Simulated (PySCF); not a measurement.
## Run report: Si$_{3}$H$_{6}$ClO, EPR calculation

Si$_{3}$H$_{6}$ClO, multiplicity 2, SMILES [SiH3]O[Si]([SiH3])Cl, computed with UKS BHandHLYP, IGLO-III on Cl O Si, pcH-1 on H, non-relativistic, mean-field spin-orbit, GIAO (PySCF 2.14.0).

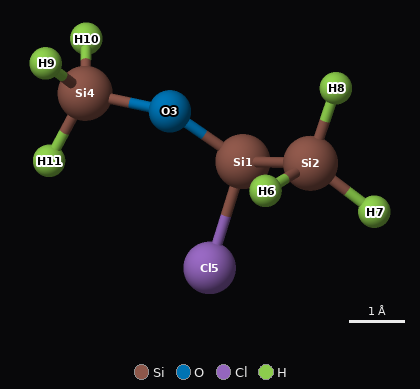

**Figure 1.** The structure (ball-and-stick view, seen at a tilt; atoms are numbered from 1 in the order of the input).

## The input
```
{"job": {"kind": "epr", "xc": "BHandHLYP"}, "charge": 0, "multiplicity": 2}
Si    -0.308083    -1.110069    -0.112306
Si    -2.210120    -0.379065     1.073355
O      0.883916     0.023981     0.058833
Si     2.275882     0.690760    -0.578532
Cl    -0.835747    -1.206939    -2.134072
H     -2.649730     0.965716     0.588416
H     -3.298503    -1.377791     0.856399
H     -1.876859    -0.306744     2.527610
H      2.352721     2.108555    -0.130135
H      3.460163    -0.061399    -0.071382
H      2.239102     0.624581    -2.068039
```

The first line tells a small driver script what to run in PySCF; the rest is the geometry in Å.

Command:
```bash
OMP_NUM_THREADS=1 python <driver script> task.json out
```

## The program's output
```
UKS, coarse grid
  cycle   1  E = -1407.50767111  |g| = 5.39e-01
  cycle   2  E = -1407.43853730  |g| = 7.11e-01
  cycle   3  E = -1407.61959755  |g| = 6.70e-02
  cycle   4  E = -1407.62162078  |g| = 3.15e-02
  cycle   5  E = -1407.62214996  |g| = 5.98e-03
  cycle   6  E = -1407.62219916  |g| = 2.24e-03
  cycle   7  E = -1407.62220800  |g| = 8.87e-04
UKS, final grid
  cycle   1  E = -1407.62221912  |g| = 6.36e-04
  cycle   2  E = -1407.62221948  |g| = 5.48e-04
  cycle   3  E = -1407.62221965  |g| = 1.64e-04
  cycle   4  E = -1407.62221971  |g| = 1.26e-04
  cycle   5  E = -1407.62221973  |g| = 2.01e-05
  cycle   6  E = -1407.62221973  |g| = 4.63e-06
E = -1407.62221973 Eh   <S^2> = 0.7549 (exact 0.7500)
g shifts (ppm)      1          2          3
  rmc          -187       -187       -187
  gc             67         24         69
  oz_so       -1671        -73       5884
  total       -1791       -236       5766
hyperfine (MHz)  atom isotope    a_iso     a_fc   dipolar eigenvalues
    0  29Si    -706.24    -707.21   -138.08     66.10     71.98
    1  29Si    -159.25    -159.53    -35.41     15.97     19.44
    2   17O     -27.00     -26.88    -25.30     12.10     13.20
    3  29Si       3.56       3.55     -0.47      0.16      0.32
    4  35Cl      20.43      20.21    -17.10    -16.05     33.16
    5    1H      53.15      53.14     -2.89     -0.07      2.97
    6    1H      -5.15      -5.15     -2.89     -1.20      4.08
    7    1H      -6.60      -6.60     -2.85     -1.22      4.06
    8    1H       4.22       4.21     -1.01     -0.81      1.83
    9    1H       0.79       0.79     -1.29     -1.06      2.35
   10    1H      -0.42      -0.42     -1.21     -1.00      2.21
```

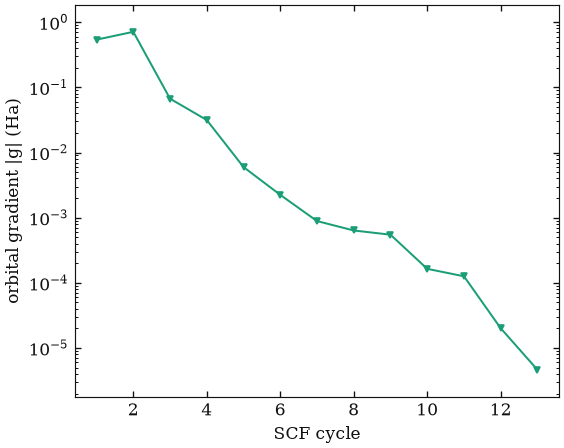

**Figure 2.** Convergence of the self-consistent field: orbital gradient |g| against the SCF cycle. All cycles printed in the log are drawn one after another.

## Results in brief

| quantity | value |
| --- | --- |
| outcome | converged |
| total energy | −1407.622220 hartree |
| ⟨S²⟩ | 0.755 |
| isotropic g | 2.0036 |
| hardware | 1 CPU thread, shared host |
| wall time | 71 s |
| peak memory | 0.92 GiB |

Hardware used: one thread of Arm Neoverse V2. The machine was shared with other jobs.
